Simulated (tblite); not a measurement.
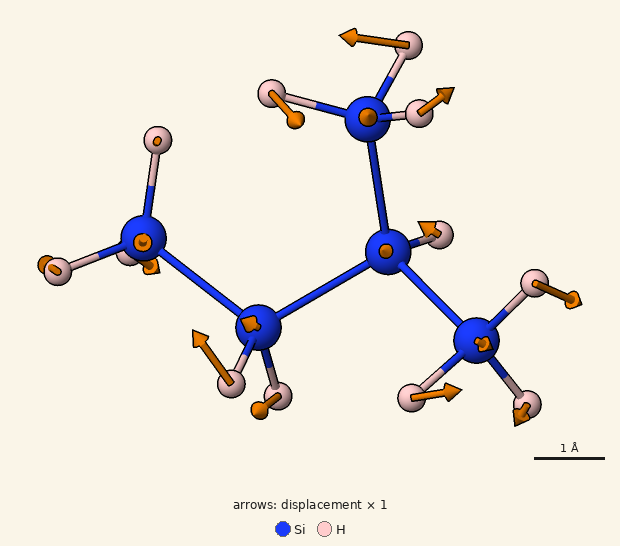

A relaxation of Si5H12. The starting structure is drawn; orange arrows show the displacements, at their true length. The two geometries are superimposed by the best rigid fit.

A ball-and-stick model, seen from a free direction.

Level of theory: GFN2-xTB geometry optimisation, gas phase (tblite). 

### Atoms of which element are displaced furthest, and by how much?

Hydrogen: up to 1.43 Å, against 0.58 Å for silicon.

### Describe the change and its energy.

The atom that moves furthest after the best rigid fit is an H atom (1.43 Å). By element the largest moves are H 1.43 Å, Si 0.58 Å. Among the contacts that change: Si–Si 2.210 → 2.340 Å, Si–Si 2.218 → 2.326 Å, H–Si 1.487 → 1.465 Å, H–Si 1.465 → 1.486 Å. Bond angles that change, for instance: H–Si–H 114.3° → 106.1°, Si–Si–H 107.4° → 114.6°, Si–Si–Si 108.0° → 114.5°. Among other motions, groups turn about Si–Si by about 40°, Si–Si by about 35°, Si–Si by about 25°. The energy falls by 57.6 kJ/mol in 178 geometry steps.

Cost: the GFN2-xTB geometry optimisation behind this (17 atoms in its input) took 1.7 s (wall time) on one thread of Arm Neoverse V1, with a peak memory of 0.18 GiB. The host was shared with other jobs.
